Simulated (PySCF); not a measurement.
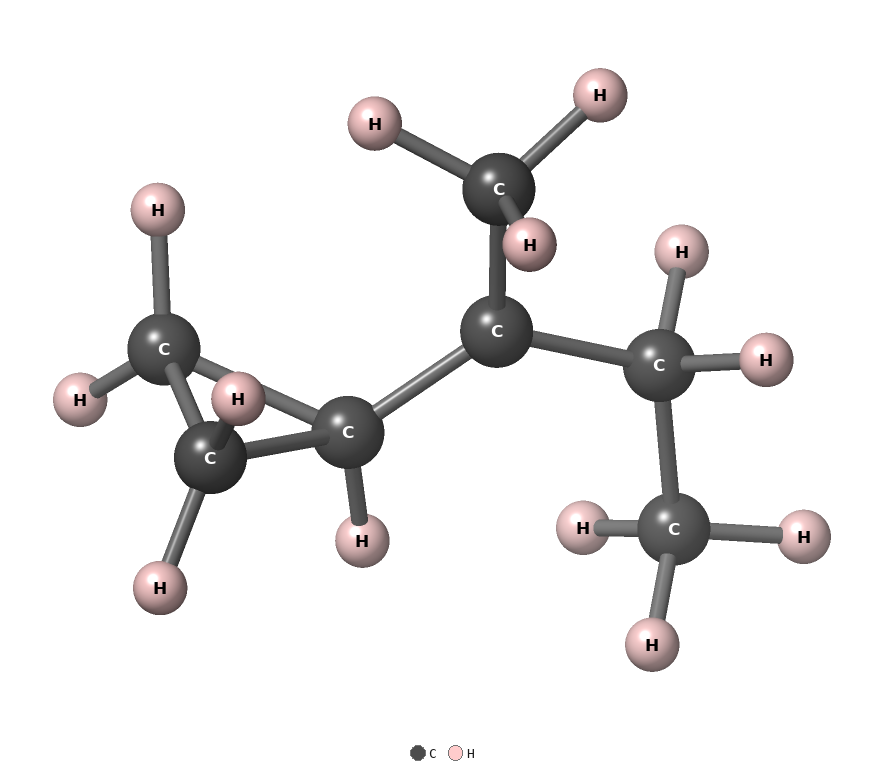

Charge +1, singlet. Geometry: an end point of a reaction path computed with GFN2-xTB. Level of theory: PBE0/pcSseg-1, gas phase (PySCF 2.14.0).

Predict the main results.

The species is C7H13(+) (`CC[C+](C)C1CC1`).
- HOMO energy (Kohn–Sham orbital): −14.06 eV
- LUMO energy (Kohn–Sham orbital): −7.67 eV
- HOMO–LUMO gap: 6.39 eV

Time and hardware: the PBE0/pcSseg-1 NMR shielding run behind this (20 atoms in its input) took 19 s on one thread of Intel Xeon Platinum 8488C, with a peak memory of 0.85 GiB. The host was shared, so the time is rough.
